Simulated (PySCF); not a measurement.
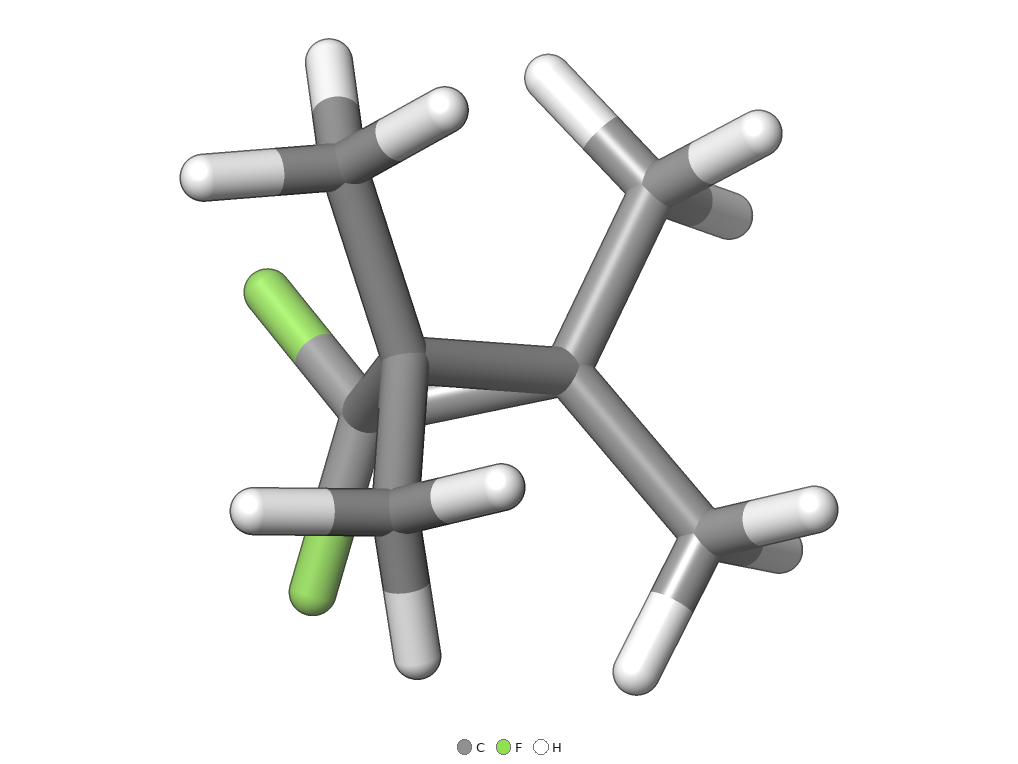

Rendered structure (stick style).

The geometry was computed by an optimisation with PBE0-D3(BJ)/def2-SVP. No frequency run is at hand to confirm it as a minimum.

Describe the molecule.

The molecule is C₇H₁₂F₂. SMILES: `CC1(C)C(C)(C)C1(F)F`. Independent rings (smallest set): 1 of 3 members. Among its groups: C–F bond. Coordination, clear cases only: 4 C tetrahedral.

More results for the same structure follow; atom numbers are the same in all pictures, views and colours differ.

## Shape

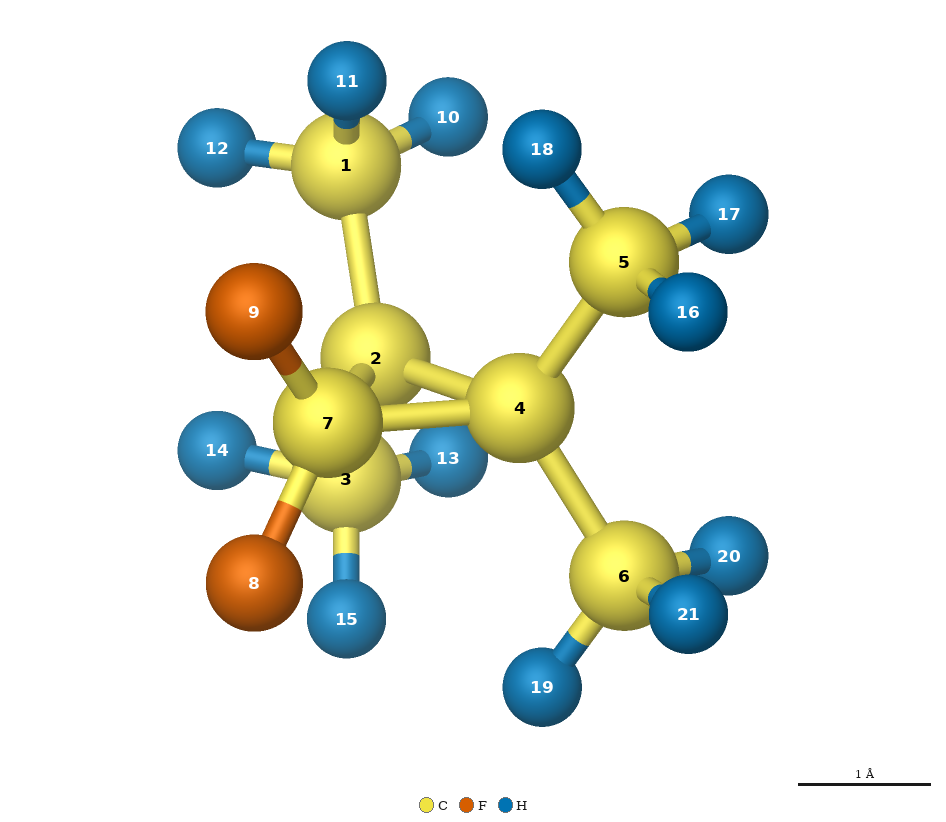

Numbered structure. No frequency run is at hand to confirm it as a minimum.

What are the angles C1–C2–C4, C4–C2–C7, C1–C2–C3, C1–C2–C7, C2–C1–H11, C2–C1–H10, C2–C1–H12, C2–C7–C4, C2–C7–F8, F8–C7–F9?

```tsv
angle	degrees
C1–C2–C4	118.8
C4–C2–C7	58.3
C1–C2–C3	113.4
C1–C2–C7	118.6
C2–C1–H11	112.9
C2–C1–H10	110.6
C2–C1–H12	110.0
C2–C7–C4	63.4
C2–C7–F8	119.5
F8–C7–F9	109.1
```

## NMR shielding

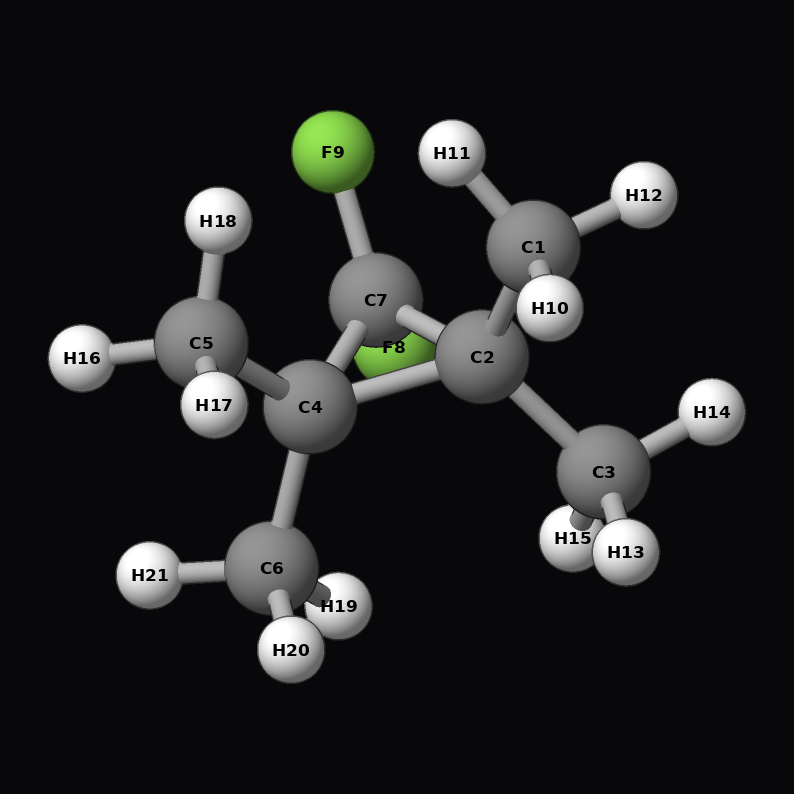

No frequency run is at hand to confirm it as a minimum. Properties computed with GIAO PBE0/pcSseg-1 NMR shielding, non-relativistic, IEF-PCM acetonitrile (PySCF 2.14.0). Principal shieldings σ11 ≤ σ22 ≤ σ33, span Ω = σ33 − σ11, skew κ = 3(σiso − σ22)/Ω.

Give the shielding tensors of the F atoms.

```json
{"atom": "F8, F9", "σ11": "232.4", "σ22": "358.8", "σ33": "449.8", "σiso": "347.0", "Ω": "217.4", "κ": "−0.16"}
```

Shieldings and span in ppm.

## Electronic properties

No frequency run is at hand to confirm it as a minimum. Properties computed with ωB97X-D/pcSseg-1 in chloroform (IEF-PCM) (PySCF 2.14.0).

What does the calculation give?

- dipole moment: 2.68 D
- HOMO energy (Kohn–Sham orbital): −9.50 eV
- LUMO energy (Kohn–Sham orbital): 3.17 eV
- HOMO–LUMO gap: 12.67 eV

## Charges

The questions are on Mulliken charges. No frequency run is at hand to confirm it as a minimum. Properties computed with PBE0/pcSseg-1 in acetonitrile (IEF-PCM) (PySCF 2.14.0).

Give the Mulliken charges atom by atom.

```csv
atom,value (e)
C1,−0.14
C2,−0.53
C3,−0.14
C4,−0.53
C5,−0.14
C6,−0.14
C7,0.70
F8,−0.29
F9,−0.29
H10,0.13
H11,0.12
H12,0.13
H13,0.13
H14,0.13
H15,0.12
H16,0.13
H17,0.13
H18,0.12
H19,0.12
H20,0.13
H21,0.13
```

## Ring current

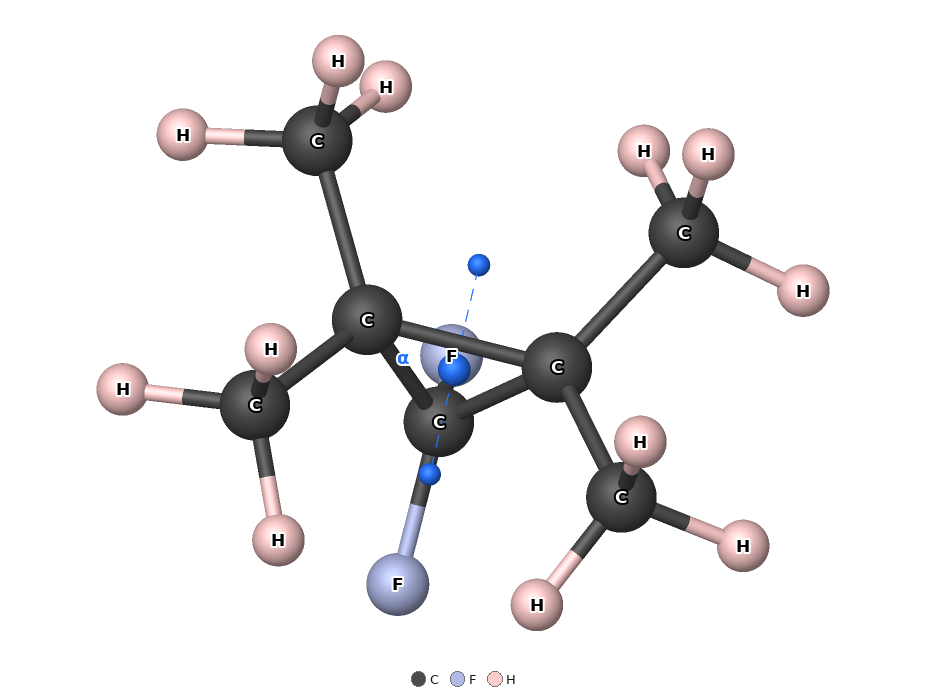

The small points mark where nucleus-independent chemical shifts (NICS) were computed: at the centre of each lettered ring and 1 Å above and below it. No frequency run is at hand to confirm it as a minimum. Method: GIAO ωB97X-D/pcSseg-1 NMR shielding, non-relativistic, IEF-PCM chloroform (PySCF 2.14.0).

Give NICS(0), NICS(1) and the out-of-plane component NICS(1)zz for each ring (means of the two sides).

```
ring  members  NICS(0)  NICS(1)  NICS(1)zz
   α       C3    −35.4     −6.6      −12.9
```

Values in ppm.

Mulliken values depend strongly on the basis set and can even reverse the polarity of a bond.

Wall times with 21 atoms in the input: PBE0/pcSseg-1 NMR shielding, 35 s; wB97X-D/pcSseg-1 NMR shielding, 48 s; PBE0-D3(BJ)/def2-SVP geometry optimisation, 2.4 min. They ran on one thread (processor not recorded). This isn't a like-for-like benchmark.
